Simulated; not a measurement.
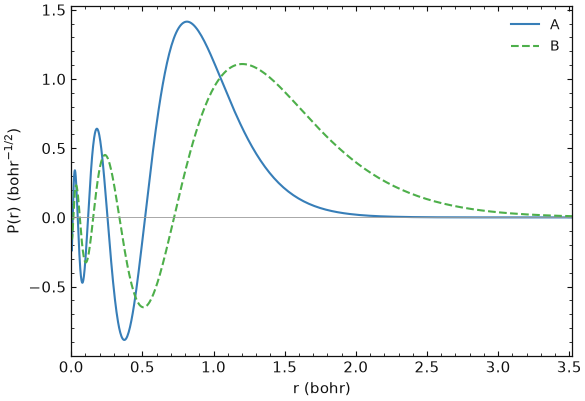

Two nuclei with the same 87 electrons, [Rn] 7s1 (high spin), were computed: Am⁸⁺; Rg²⁴⁺. Level of theory: scalar-relativistic Kohn-Sham, r2SCAN, spin-polarised, spherical densities, finite nucleus. Computed with the in-house radial solver.

The plot shows P(r) = r R(r) of the 6s down orbital in both runs (large components where relativistic).

Question: Assign A and B.

Answer: A is Rg²⁴⁺ (⟨r⟩ = 0.813 bohr, eigenvalue −662.6 eV); B is Am⁸⁺ (⟨r⟩ = 1.26 bohr, eigenvalue −166.4 eV). The larger nuclear charge pulls the orbital in.

Cost: of two timed runs behind this, the shorter needed 0.31 s of wall time and the longer 0.32 s, on one thread (processor not recorded).
